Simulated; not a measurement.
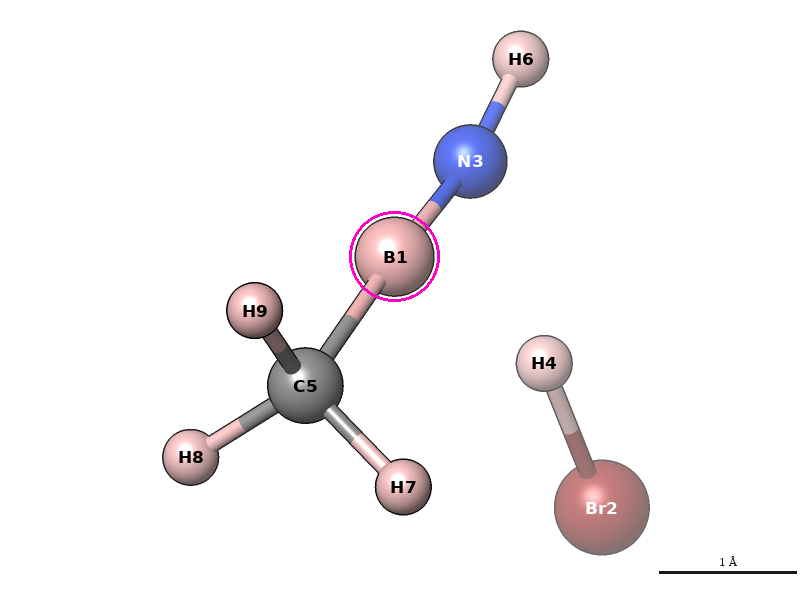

Orthographic view. Atoms fade into the background with distance from the viewer. The computed geometry is a stationary point of PBE0-D4/def2-TZVP, a saddle point of order 1.

**Name the neighbours of the circled atom.**

The circled atom is B1; it is bonded to N3, C5.

**Which atom is farthest from the viewer?**

Br2, 2.7 Å behind the mean position.

**Of B1 and C5, which is nearer the viewer?**

C5; the bond to B1 points away from the viewer, so it looks shorter than its 1.53 Å.

**Which atom is nearest the viewer?**

H9, 2.1 Å in front of the mean position.

Timing: the PBE0-D4/def2-TZVP run behind this (9 atoms in its input) took 39 s of wall time on 4 threads of Arm Neoverse V1. The host was shared, so the time is rough. The program was a development build.
